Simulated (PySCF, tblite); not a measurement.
# C8H7Br: diradical character

Aim: compute the diradical character of C8H7Br (`Brc1ccc2c(c1)CC2`).

Computed with tblite 0.8.0 and PySCF 2.14.0 and routines of our own; the level stands in each step. Atoms count from 0.

## (1) The starting structure

16 atoms, charge 0, high-spin multiplicity 1; geometry from: distance geometry.

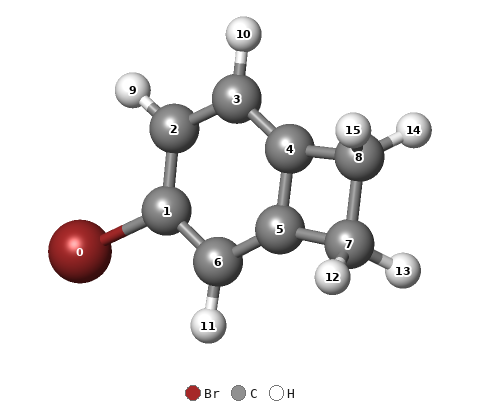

The starting geometry (bromine red, carbon grey, hydrogen white).

## (2) Optimising the geometry with GFN2-xTB, multiplicity 1

The job: settings as JSON, then the geometry in Å.

```
{"job": {"kind": "relax", "method": "GFN2-xTB"}, "charge": 0, "multiplicity": 1}
Br     3.690500     0.567700    -1.344400
C      1.982800     0.221400    -0.559500
C      1.978000    -0.422700     0.660700
C      0.748400    -0.675600     1.232600
C     -0.439300    -0.300800     0.612600
C     -0.391700     0.332400    -0.590200
C      0.826200     0.604700    -1.198000
C     -1.848600     0.424900    -0.655400
C     -1.890800    -0.260600     0.646000
H      2.907800    -0.709700     1.133900
H      0.728300    -1.181600     2.192400
H      0.902100     1.107100    -2.155200
H     -2.186500     1.477400    -0.708100
H     -2.332600    -0.235000    -1.437600
H     -2.331300    -1.283700     0.675400
H     -2.343000     0.334100     1.494700
```

Launch:

```console
> OMP_NUM_THREADS=1 python exch_run.py task.json out
```

One launch serves the whole session: the jobs run in the order shown.

Standard output:

```text
step      E/eV     max force
  0    -672.75951    4.772
  1    -673.24217    1.807
  2    -673.31388    0.804
  3    -673.35212    0.509
  4    -673.39222    0.542
  5    -673.40556    0.258
  6    -673.40921    0.142
  7    -673.41159    0.150
  8    -673.41341    0.133
  9    -673.41497    0.108
 10    -673.41631    0.093
 11    -673.41719    0.077
 12    -673.41756    0.047
 13    -673.41773    0.035
 14    -673.41786    0.031
 15    -673.41799    0.030
 16    -673.41809    0.023
 17    -673.41815    0.016
```

The steps of the relaxation:

```csv
step,energy from step 0 (eV),largest force (eV/Å)
0,0.0000,4.7717
1,-0.4827,1.8065
2,-0.5544,0.8042
3,-0.5926,0.5086
4,-0.6327,0.5420
5,-0.6461,0.2578
6,-0.6497,0.1423
7,-0.6521,0.1501
8,-0.6539,0.1327
9,-0.6555,0.1076
10,-0.6568,0.0931
11,-0.6577,0.0773
12,-0.6581,0.0470
13,-0.6582,0.0352
14,-0.6584,0.0308
15,-0.6585,0.0303
16,-0.6586,0.0226
17,-0.6586,0.0157
```

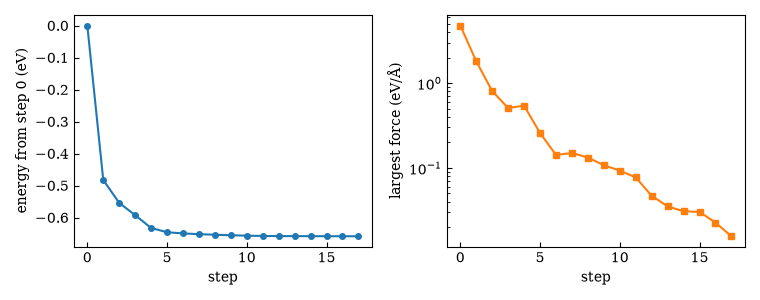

Energy and force, step by step.

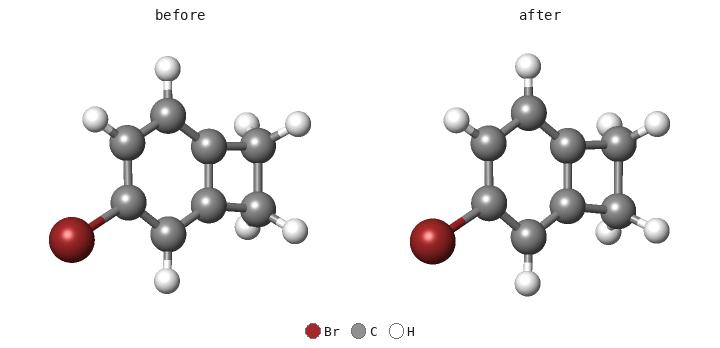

Before and after, at one scale.

Close pairs (by a distance rule), those that changed most:

```csv
bond,before (Å),after (Å),change (Å)
C7–C8,1.472,1.556,+0.084
C4–C8,1.452,1.506,+0.054
C5–C7,1.461,1.506,+0.045
C7–H13,1.132,1.088,-0.044
C8–H15,1.131,1.089,-0.042
C4–C5,1.360,1.396,+0.036
C8–H14,1.114,1.089,-0.026
C1–C6,1.376,1.396,+0.020
```

The end geometry stands in the next job.

## (3) Relaxing the molecule at PBE0-D3(BJ)/def2-SVP, multiplicity 1

The job: settings as JSON, then the geometry in Å.

```
{"job": {"kind": "geom", "xc": "PBE0", "basis": "def2-SVP", "d3": "d3bj", "grid": 1, "mult": 1}, "charge": 0, "multiplicity": 1}
Br     3.673889     0.575978    -1.370321
C      1.975326     0.220397    -0.566573
C      1.952786    -0.422605     0.660379
C      0.745663    -0.705940     1.300395
C     -0.389537    -0.311608     0.638196
C     -0.348658     0.329780    -0.600833
C      0.825263     0.620556    -1.248301
C     -1.848630     0.427065    -0.690656
C     -1.894430    -0.281473     0.693508
H      2.885936    -0.706795     1.123581
H      0.735888    -1.204972     2.257145
H      0.884700     1.115754    -2.205284
H     -2.243589     1.441126    -0.701917
H     -2.291072    -0.139132    -1.508035
H     -2.371159    -1.260237     0.694339
H     -2.307274     0.319993     1.501457
```

Standard output:

```text
step   0  E = -2882.00656739  max force = 0.013239
step   1  E = -2882.00802072  max force = 0.006164
step   2  E = -2882.00788085  max force = 0.006779
step   3  E = -2882.00822428  max force = 0.001153
step   4  E = -2882.00822346  max force = 0.000787
step   5  E = -2882.00823240  max force = 0.000222
optimisation converged
```

It took 2.8 min on 1 thread of Intel Xeon at 2.70GHz, shared host; peak memory 0.76 GiB.

Relaxation path: (the energy doesn't fall at every step)

```csv
step,energy from step 0 (eV),largest force component (eV/Å)
0,0.0000,0.6808
1,-0.0395,0.3170
2,-0.0357,0.3486
3,-0.0451,0.0593
4,-0.0451,0.0405
5,-0.0453,0.0114
```

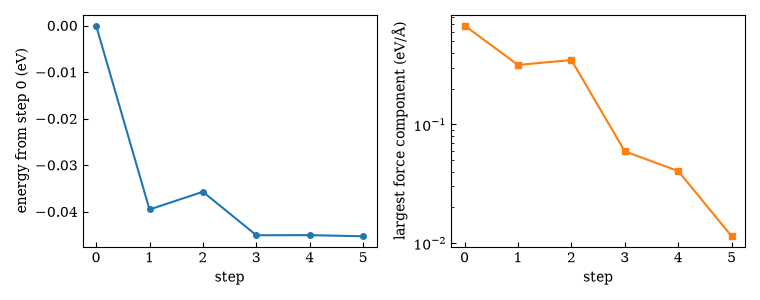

Energy and force, step by step.

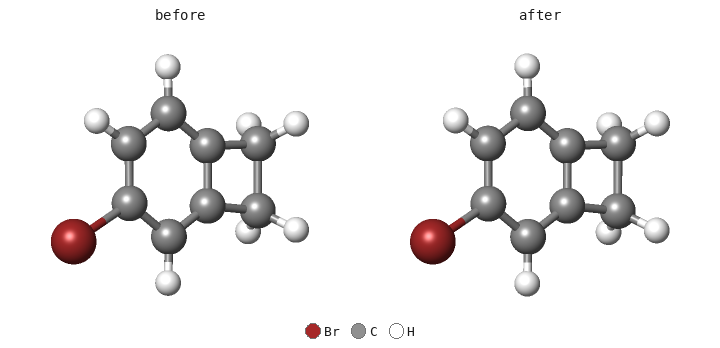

The geometry before (left) and after (right).

Distances of close pairs at the start and the end, largest changes first:

```csv
bond,before (Å),after (Å),change (Å)
Br0–C1,1.912,1.893,-0.020
C1–C2,1.385,1.400,+0.015
C3–C4,1.372,1.386,+0.014
C5–C6,1.372,1.385,+0.014
C3–H10,1.079,1.093,+0.013
C7–H13,1.088,1.101,+0.013
C7–H12,1.088,1.101,+0.013
C7–C8,1.556,1.568,+0.013
```

The next job starts from the end point, and lists it.

```csv
at the end point,value
point group (found at 0.08 Å tolerance),Cs
dipole moment (D),n/a
```

## (4) Geometry optimisation at PBE0-D3(BJ)/def2-SVP, multiplicity 3

The job: settings as JSON, then the geometry in Å.

```
{"job": {"kind": "geom", "xc": "PBE0", "basis": "def2-SVP", "d3": "d3bj", "grid": 1, "mult": 3, "from_first": true}, "charge": 0, "multiplicity": 3}
Br     3.679422     0.564795    -1.375230
C      1.999635     0.219138    -0.574766
C      1.970638    -0.424400     0.668157
C      0.754741    -0.705565     1.305672
C     -0.394932    -0.312431     0.639051
C     -0.349069     0.326839    -0.599015
C      0.838160     0.616795    -1.251636
C     -1.855432     0.433452    -0.697326
C     -1.906693    -0.282968     0.696881
H      2.914516    -0.706974     1.137779
H      0.745766    -1.209092     2.275302
H      0.896703     1.116156    -2.220327
H     -2.257979     1.458233    -0.707954
H     -2.313227    -0.131577    -1.524113
H     -2.401178    -1.266861     0.694096
H     -2.335970     0.322346     1.510510
```

Standard output:

```text
step   0  E = -2881.85990952  max force = 0.081448
step   1  E = -2881.87662711  max force = 0.016331
step   2  E = -2881.87703147  max force = 0.012761
step   3  E = -2881.87807173  max force = 0.002166
step   4  E = -2881.87809706  max force = 0.002103
step   5  E = -2881.87810860  max force = 0.001410
step   6  E = -2881.87812016  max force = 0.000604
step   7  E = -2881.87812394  max force = 0.000533
step   8  E = -2881.87812556  max force = 0.000258
optimisation converged
```

Wall time 6.9 min (1 thread of Intel Xeon at 2.70GHz, shared host); peak memory 0.78 GiB.

Along the way:

```csv
step,energy from step 0 (eV),largest force component (eV/Å)
0,0.0000,4.1882
1,-0.4549,0.8398
2,-0.4659,0.6562
3,-0.4942,0.1114
4,-0.4949,0.1081
5,-0.4952,0.0725
6,-0.4955,0.0311
7,-0.4956,0.0274
8,-0.4957,0.0133
```

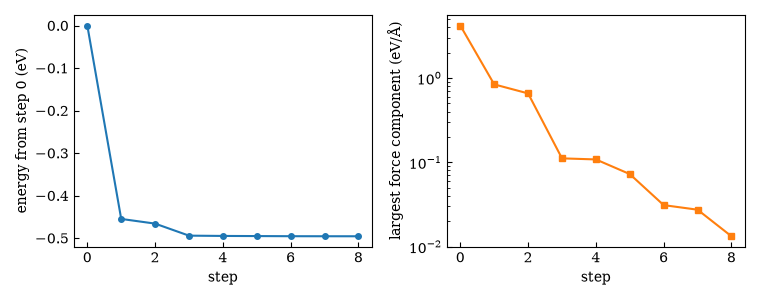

Energy and force, step by step.

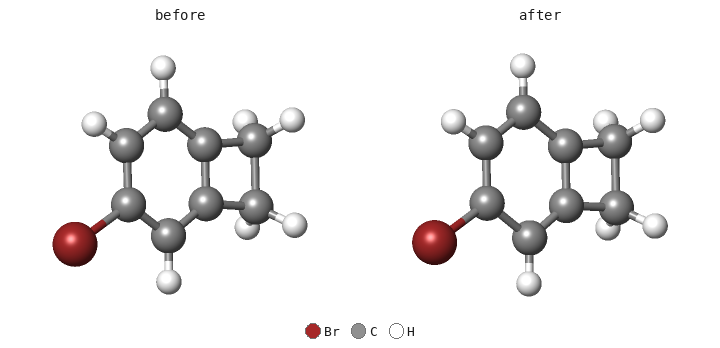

Before and after, at one scale.

Close pairs (by a distance rule), those that changed most:

```csv
bond,before (Å),after (Å),change (Å)
C1–C6,1.402,1.517,+0.115
C3–C4,1.386,1.486,+0.100
Br0–C1,1.893,1.856,-0.037
C2–C3,1.401,1.369,-0.032
C1–C2,1.400,1.425,+0.026
C5–C6,1.385,1.365,-0.021
C4–C8,1.513,1.497,-0.016
C4–C5,1.394,1.406,+0.012
```

Final coordinates:

```xyz
16
C8H7Br
Br    3.6779    0.5361   -1.3454
C     2.0386    0.1994   -0.5440
C     1.9882   -0.4501    0.7240
C     0.8020   -0.7233    1.3507
C    -0.4135   -0.2951    0.6114
C    -0.3586    0.3439   -0.6397
C     0.7992    0.6367   -1.3007
C    -1.8688    0.4431   -0.7172
C    -1.9089   -0.2706    0.6777
H     2.9366   -0.7287    1.1898
H     0.7632   -1.2203    2.3201
H     0.8891    1.1298   -2.2673
H    -2.2694    1.4687   -0.7253
H    -2.3319   -0.1223   -1.5408
H    -2.4103   -1.2567    0.6856
H    -2.3482    0.3274    1.4982
```

```csv
at the end point,value
point group (found at 0.08 Å tolerance),Cs
dipole moment (D),n/a
⟨S²⟩,2.049
```

## (5) Diradical character (C8H7Br (triplet)): CASSCF and SC-NEVPT2/def2-SVP (2,2), geometry of multiplicity 1

Settings changed since step 4:

```diff
@@ -1,2 +1,2 @@
-{"job": {"kind": "geom", "xc": "PBE0", "basis": "def2-SVP", "d3": "d3bj", "grid": 1, "mult": 3, "from_first": true}, "charge": 0, "multiplicity": 3}
+{"job": {"kind": "cas", "basis": "def2-SVP", "active": "natural", "max": 6}, "charge": 0, "high_spin_multiplicity": 3}
 Br     3.679422     0.564795    -1.375230
```

With the program's defaults for keys left out, this is: CASSCF and SC-NEVPT2/def2-SVP spin states, gas phase.

Standard output:

```text
start orbitals: natural orbitals of the high-spin HF determinant (converged)
active space: 2 electrons in 2 orbitals, 44 closed; orbitals optimised for multiplicities 3 1
macro   0  E = -2878.7637394639  dE =  0.000e+00  |g| = 2.023e-01
macro   1  E = -2878.7665877098  dE = -2.848e-03  |g| = 8.516e-02
macro   2  E = -2878.7672881469  dE = -7.004e-04  |g| = 1.552e-02
macro   3  E = -2878.7673490683  dE = -6.092e-05  |g| = 7.746e-03
macro   4  E = -2878.7673661103  dE = -1.704e-05  |g| = 3.808e-03
macro   5  E = -2878.7673832179  dE = -1.711e-05  |g| = 5.284e-03
macro   6  E = -2878.7681681113  dE = -7.849e-04  |g| = 1.034e-01
macro   7  E = -2878.7683655620  dE = -1.975e-04  |g| = 1.902e-01
macro   8  E = -2878.7755736193  dE = -7.208e-03  |g| = 8.507e-02
macro   9  E = -2878.7776933107  dE = -2.120e-03  |g| = 4.818e-02
macro  10  E = -2878.7781283357  dE = -4.350e-04  |g| = 1.909e-02
macro  11  E = -2878.7785417612  dE = -4.134e-04  |g| = 2.867e-02
macro  12  E = -2878.7789099543  dE = -3.682e-04  |g| = 3.361e-02
macro  13  E = -2878.7790648223  dE = -1.549e-04  |g| = 1.799e-02
macro  14  E = -2878.7791258388  dE = -6.102e-05  |g| = 5.512e-03
macro  15  E = -2878.7791319802  dE = -6.141e-06  |g| = 3.155e-03
macro  16  E = -2878.7791353028  dE = -3.323e-06  |g| = 1.466e-03
macro  17  E = -2878.7791366316  dE = -1.329e-06  |g| = 1.097e-03
macro  18  E = -2878.7791372927  dE = -6.611e-07  |g| = 8.151e-04
macro  19  E = -2878.7791374992  dE = -2.064e-07  |g| = 4.317e-04
macro  20  E = -2878.7791375344  dE = -3.525e-08  |g| = 1.285e-04
CASSCF converged, mean energy = -2878.7791375344
2S+1 = 3  root 0  E(CAS) = -2878.69790787  E(NEVPT2) = -2879.96598678  occupations 1.000 1.000
2S+1 = 1  root 0  E(CAS) = -2878.86036720  E(NEVPT2) = -2880.13361728  occupations 1.940 0.060
2S+1 = 1  root 1  E(CAS) = -2878.52398333  E(NEVPT2) = -2879.93479543  occupations 1.004 0.996
2S+1 = 1  root 2  E(CAS) = -2878.35208809  E(NEVPT2) = -2879.93638307  occupations 1.940 0.060
D(spin-spin) = 0.0806 cm-1, E/D = 0.155
D(spin-orbit) = 0.0000 cm-1, D(total) = 0.0806 cm-1, E/D = 0.155
```

Wall time 50 s (1 thread of Intel Xeon at 2.70GHz, shared host); peak memory 0.66 GiB.

From this job:

```csv
quantity,value
low less high spin (NEVPT2),-105.2 kcal/mol
diradical index y0,0.06
zero-field D,0.081 cm⁻¹
```

Mulliken spin populations of the high-spin state:

Br0 0.02; C1 0.16; C2 0.75; C3 0.13; C4 0.13; C5 0.66; C6 0.10; C7 0.00; C8 0.00; H9 0.01; H10 0.00; H11 0.00; H12 0.01; H13 0.01; H14 0.00; H15 0.00

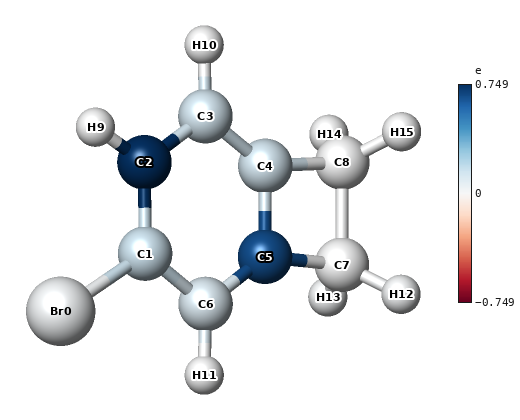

Mulliken spin populations of the high-spin state, as colours on the atoms.

## (6) Diradical character (C8H7Br (triplet)): TPSSh/def2-SVP, geometry of multiplicity 1

Settings changed since step 5:

```diff
@@ -1,2 +1,2 @@
-{"job": {"kind": "cas", "basis": "def2-SVP", "active": "natural", "max": 6}, "charge": 0, "high_spin_multiplicity": 3}
+{"job": {"kind": "bs", "xc": "TPSSh", "basis": "def2-SVP", "rks": true, "grid": 2}, "charge": 0, "high_spin_multiplicity": 3}
 Br     3.679422     0.564795    -1.375230
```

Level: TPSSh/def2-SVP high-spin, broken-symmetry and restricted single points, gas phase.

Standard output:

```text
high-spin state, multiplicity 3
final grid: 140344 points
cycle   1  E = -2882.4318277776  dE = -3.509e-02  |g| = 1.813e-01  |ddm| = 1.229e+00
cycle   2  E = -2882.4017750575  dE =  3.005e-02  |g| = 2.876e-01  |ddm| = 6.648e-01
cycle   3  E = -2882.4466764234  dE = -4.490e-02  |g| = 5.656e-02  |ddm| = 5.055e-01
cycle   4  E = -2882.4500203293  dE = -3.344e-03  |g| = 3.043e-02  |ddm| = 2.116e-01
cycle   5  E = -2882.4516790034  dE = -1.659e-03  |g| = 2.905e-02  |ddm| = 1.043e-01
cycle   6  E = -2882.4491228538  dE =  2.556e-03  |g| = 2.839e-02  |ddm| = 1.909e-01
cycle   7  E = -2882.4444813668  dE =  4.641e-03  |g| = 3.312e-02  |ddm| = 5.577e-01
cycle   8  E = -2882.4445092661  dE = -2.790e-05  |g| = 3.496e-02  |ddm| = 1.496e-01
cycle   9  E = -2882.4449850654  dE = -4.758e-04  |g| = 1.043e-02  |ddm| = 1.100e-01
cycle  10  E = -2882.4449921858  dE = -7.120e-06  |g| = 1.053e-02  |ddm| = 3.360e-02
cycle  11  E = -2882.4450481563  dE = -5.597e-05  |g| = 1.058e-02  |ddm| = 8.337e-02
cycle  12  E = -2882.4451100292  dE = -6.187e-05  |g| = 1.544e-02  |ddm| = 6.053e-02
cycle  13  E = -2882.4450321015  dE =  7.793e-05  |g| = 8.875e-03  |ddm| = 1.496e-01
cycle  14  E = -2882.4450619410  dE = -2.984e-05  |g| = 1.830e-03  |ddm| = 3.556e-02
cycle  15  E = -2882.4450639842  dE = -2.043e-06  |g| = 1.027e-03  |ddm| = 6.213e-03
cycle  16  E = -2882.4450651523  dE = -1.168e-06  |g| = 3.715e-04  |ddm| = 7.966e-03
cycle  17  E = -2882.4450649415  dE =  2.108e-07  |g| = 3.335e-04  |ddm| = 4.386e-03
cycle  18  E = -2882.4450651020  dE = -1.605e-07  |g| = 1.758e-04  |ddm| = 2.035e-03
cycle  19  E = -2882.4450650224  dE =  7.953e-08  |g| = 1.259e-04  |ddm| = 1.402e-03
cycle  20  E = -2882.4450650229  dE = -4.675e-10  |g| = 9.773e-05  |ddm| = 4.257e-04
converged SCF energy = -2882.4450650229

broken-symmetry state, M_S = 0, start: spins of the second site flipped
final grid: 140344 points
cycle   1  E = -2882.5865010968  dE = -1.516e-01  |g| = 1.640e-01  |ddm| = 1.198e+00
cycle   2  E = -2882.5728467492  dE =  1.365e-02  |g| = 2.508e-01  |ddm| = 5.404e-01
cycle   3  E = -2882.6049611775  dE = -3.211e-02  |g| = 2.094e-02  |ddm| = 2.755e-01
cycle   4  E = -2882.6053045524  dE = -3.434e-04  |g| = 1.570e-02  |ddm| = 5.473e-02
cycle   5  E = -2882.6054802151  dE = -1.757e-04  |g| = 7.999e-03  |ddm| = 3.170e-02
cycle   6  E = -2882.6055209367  dE = -4.072e-05  |g| = 4.624e-03  |ddm| = 1.783e-02
cycle   7  E = -2882.6055359343  dE = -1.500e-05  |g| = 1.322e-03  |ddm| = 7.457e-03
cycle   8  E = -2882.6055387523  dE = -2.818e-06  |g| = 8.851e-04  |ddm| = 3.978e-03
cycle   9  E = -2882.6055400406  dE = -1.288e-06  |g| = 4.685e-04  |ddm| = 2.496e-03
cycle  10  E = -2882.6055405514  dE = -5.108e-07  |g| = 3.804e-04  |ddm| = 1.952e-03
cycle  11  E = -2882.6055407018  dE = -1.505e-07  |g| = 2.350e-04  |ddm| = 1.003e-03
cycle  12  E = -2882.6055407716  dE = -6.977e-08  |g| = 9.146e-05  |ddm| = 6.609e-04
cycle  13  E = -2882.6055407828  dE = -1.124e-08  |g| = 5.673e-05  |ddm| = 3.336e-04
cycle  14  E = -2882.6055407851  dE = -2.300e-09  |g| = 2.801e-05  |ddm| = 1.265e-04
converged SCF energy = -2882.6055407851

<S^2> high spin = 2.0043, broken symmetry = 0.0000
E(HS) - E(BS) = 35220.36 cm-1
J_noodleman = -35220.36 cm-1
J_unprojected = -17610.18 cm-1
J_yamaguchi = -17572.78 cm-1

restricted closed-shell singlet
final grid: 140344 points
cycle   1  E = -2882.5715452845  dE =  1.941e-02  |g| = 3.656e-01  |ddm| = 7.377e-01
cycle   2  E = -2882.5168610864  dE =  5.468e-02  |g| = 5.889e-01  |ddm| = 1.026e+00
cycle   3  E = -2882.6048963465  dE = -8.804e-02  |g| = 4.777e-02  |ddm| = 6.368e-01
cycle   4  E = -2882.6054638024  dE = -5.675e-04  |g| = 1.651e-02  |ddm| = 7.345e-02
cycle   5  E = -2882.6055259738  dE = -6.217e-05  |g| = 7.158e-03  |ddm| = 2.638e-02
cycle   6  E = -2882.6055402131  dE = -1.424e-05  |g| = 1.479e-03  |ddm| = 1.116e-02
cycle   7  E = -2882.6055406987  dE = -4.856e-07  |g| = 5.544e-04  |ddm| = 2.634e-03
cycle   8  E = -2882.6055407789  dE = -8.026e-08  |g| = 1.488e-04  |ddm| = 8.043e-04
cycle   9  E = -2882.6055407848  dE = -5.835e-09  |g| = 5.672e-05  |ddm| = 2.616e-04
converged SCF energy = -2882.6055407848
```

It took 4.3 min on 1 thread of Intel Xeon at 2.70GHz, shared host; peak memory 0.78 GiB.

The broken-symmetry state collapsed to a closed shell, so its J has no meaning.

In short:

```csv
quantity,value
closed shell less high spin,-100.7 kcal/mol
```

## (7) Diradical character (C₈H₇Br (triplet)): CASSCF and SC-NEVPT2/def2-SVP, X2C (2,2), geometry of multiplicity 1

Settings changed since step 6:

```diff
@@ -1,2 +1,2 @@
-{"job": {"kind": "bs", "xc": "TPSSh", "basis": "def2-SVP", "rks": true, "grid": 2}, "charge": 0, "high_spin_multiplicity": 3}
+{"job": {"kind": "cas", "basis": "def2-SVP", "active": "magnetic", "x2c": true}, "charge": 0, "high_spin_multiplicity": 3}
 Br     3.679422     0.564795    -1.375230
```

Level: CASSCF and SC-NEVPT2/def2-SVP spin states, scalar X2C, gas phase.

Standard output:

```text
start orbitals: natural orbitals of the high-spin HF determinant (converged)
active space: 2 electrons in 2 orbitals, 44 closed; orbitals optimised for multiplicities 3 1
macro   0  E = -2903.5594664453  dE =  0.000e+00  |g| = 2.020e-01
macro   1  E = -2903.5623117373  dE = -2.845e-03  |g| = 8.514e-02
macro   2  E = -2903.5630164974  dE = -7.048e-04  |g| = 1.570e-02
macro   3  E = -2903.5630813913  dE = -6.489e-05  |g| = 7.967e-03
macro   4  E = -2903.5631042095  dE = -2.282e-05  |g| = 4.440e-03
macro   5  E = -2903.5631367032  dE = -3.249e-05  |g| = 7.890e-03
macro   6  E = -2903.5639343644  dE = -7.977e-04  |g| = 1.347e-01
macro   7  E = -2903.5647867675  dE = -8.524e-04  |g| = 1.336e-01
macro   8  E = -2903.5664756168  dE = -1.689e-03  |g| = 1.964e-01
macro   9  E = -2903.5717186338  dE = -5.243e-03  |g| = 8.407e-02
macro  10  E = -2903.5733887333  dE = -1.670e-03  |g| = 3.248e-02
macro  11  E = -2903.5738192134  dE = -4.305e-04  |g| = 1.800e-02
macro  12  E = -2903.5744057882  dE = -5.866e-04  |g| = 2.686e-02
macro  13  E = -2903.5746027002  dE = -1.969e-04  |g| = 2.039e-02
macro  14  E = -2903.5747514919  dE = -1.488e-04  |g| = 7.299e-03
macro  15  E = -2903.5747731577  dE = -2.167e-05  |g| = 4.742e-03
macro  16  E = -2903.5747907650  dE = -1.761e-05  |g| = 3.866e-03
macro  17  E = -2903.5747986198  dE = -7.855e-06  |g| = 2.674e-03
macro  18  E = -2903.5748009862  dE = -2.366e-06  |g| = 1.352e-03
macro  19  E = -2903.5748016363  dE = -6.501e-07  |g| = 7.093e-04
macro  20  E = -2903.5748018013  dE = -1.650e-07  |g| = 4.023e-04
macro  21  E = -2903.5748018802  dE = -7.886e-08  |g| = 2.939e-04
CASSCF converged, mean energy = -2903.5748018802
2S+1 = 3  root 0  E(CAS) = -2903.49359479  E(NEVPT2) = -2904.76134218  occupations 1.000 1.000
2S+1 = 1  root 0  E(CAS) = -2903.65600897  E(NEVPT2) = -2904.92896566  occupations 1.940 0.060
2S+1 = 1  root 1  E(CAS) = -2903.31956712  E(NEVPT2) = -2904.73037600  occupations 1.006 0.994
2S+1 = 1  root 2  E(CAS) = -2903.14768095  E(NEVPT2) = -2904.73068238  occupations 1.940 0.060
D(spin-spin) = 0.0805 cm-1, E/D = 0.150
D(spin-orbit) = 0.0000 cm-1, D(total) = 0.0805 cm-1, E/D = 0.150
```

It took 57 s on 1 thread of Intel Xeon at 2.70GHz, shared host; peak memory 0.72 GiB.

In short:

```csv
quantity,value
low less high spin (NEVPT2),-105.2 kcal/mol
diradical index y0,0.06
zero-field D,0.081 cm⁻¹
```

(Part 1 of 2 ends here.)
